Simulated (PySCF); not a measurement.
# C₅H₁₁ClOSi₂ (SMILES C=C/C(=C/[SiH2]OC)[SiH2]Cl): what the fields show

Input file:

```
{"job": {"kind": "nmr", "xc": "PBE0", "basis": "pcSseg-1"}, "charge": 0, "multiplicity": 1}
C     -3.665903    -0.627150    -0.564884
C     -2.392236    -0.701498    -0.933392
C     -1.283176     0.036655    -0.341764
C     -0.030587    -0.365160    -0.614056
Si     1.562951     0.336371     0.067846
O      2.615289    -0.731702    -0.555871
C      3.996103    -0.775038    -0.387379
Si    -1.644304     1.509963     0.787908
Cl    -1.922132     0.840707     2.669862
H     -3.999882     0.018438     0.229782
H     -4.423663    -1.229817    -1.036841
H     -2.115005    -1.395303    -1.720132
H      0.087373    -1.220919    -1.274015
H      1.630085     0.344294     1.535304
H      1.854544     1.695846    -0.413245
H      4.378486    -1.640141    -0.930763
H      4.256956    -0.871342     0.669295
H      4.464229     0.131769    -0.778354
H     -2.854865     2.217545     0.369647
H     -0.519413     2.437162     0.808316
```

Command:

```sh
OMP_NUM_THREADS=1 python probes_run.py task.json out
```

Geometry: GFN2-xTB.

Computed with PBE0/pcSseg-1, SCF density, gas phase, non-relativistic in PySCF 2.14.0.

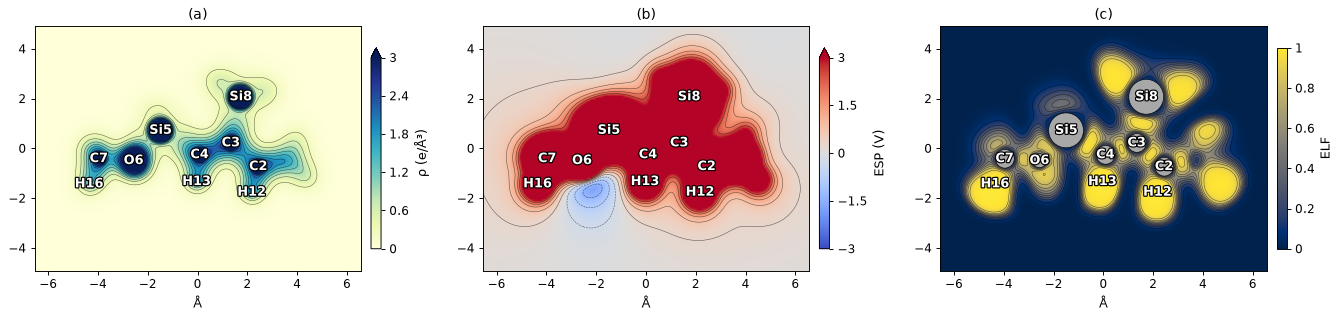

Figure 1. (a) total electron density; (b) molecular electrostatic potential; (c) electron localisation function on the plane of atoms Si5, C4 and H13. Grey discs cover the atomic cores in the ELF map.

What does the map show?

Atoms in the plane: C, Si, O and H.
C–C (1.34 Å): ρ at the midpoint is about 2.2 e/Å³; the ELF peaks at about 0.95 between the atoms: a multiple bond.
C–O (1.39 Å): ρ is about 2.1 e/Å³ halfway, with its minimum of 1.8 e/Å³ about 0.5 Å from C; the ELF peaks at about 0.85 between the atoms: a shared but strongly polarised pair.
Si–O (1.62 Å): ρ is about 1.2 e/Å³ halfway; the ELF peaks at about 0.85 between the atoms; a short, strongly polar bond.
C–Si (1.87 Å): ρ at the midpoint is about 0.97 e/Å³; the ELF peaks at about 1 between the atoms: localised, covalent bonding.
C–H (1.08 Å): ρ is about 2 e/Å³ halfway; the ELF climbs to about 1 towards the hydrogen, as it does in any bond to H (a covalent bond by its length).
The ELF also peaks beside O6, away from the bonds: lone-pair regions.
In this plane, outside the dense part of the molecule, the potential is most negative (−1.7 V) near O6.

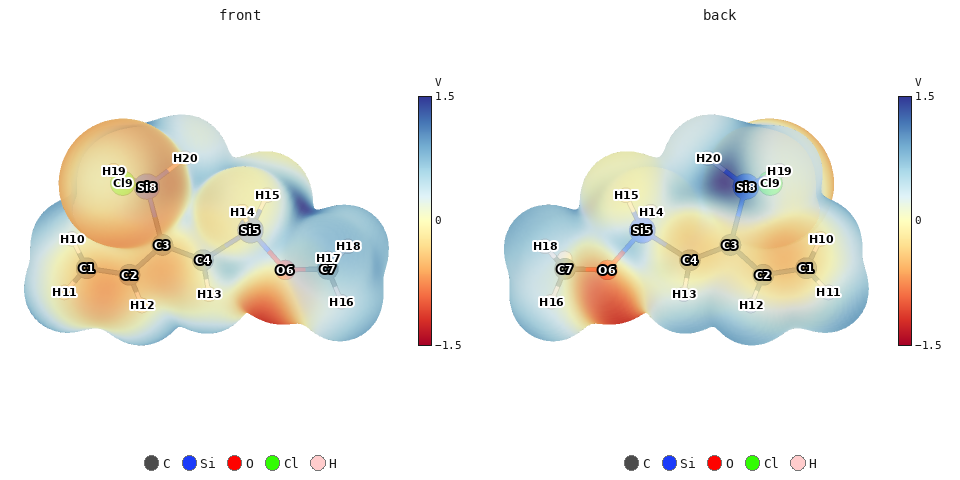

Figure 2. The electrostatic potential painted on the density surface at 0.002 e/bohr³, seen from the front and from behind; the colour scale runs from red (negative) to blue (positive).

Describe the electrostatic potential map.

The most negative region (about −1.1 V) lies over O6, the most positive (about +1.4 V) over Si5 and Si8. O6 is a likely acceptor of a hydrogen bond.

How polar is the molecule by this calculation?

Its dipole moment is 1.66 D.

The PBE0/pcSseg-1 NMR shielding run behind this (20 atoms in its input) needed 1.7 min of wall time on one thread of Arm Neoverse N1, with a peak memory of 1.1 GiB. The host was shared, so the time is rough.
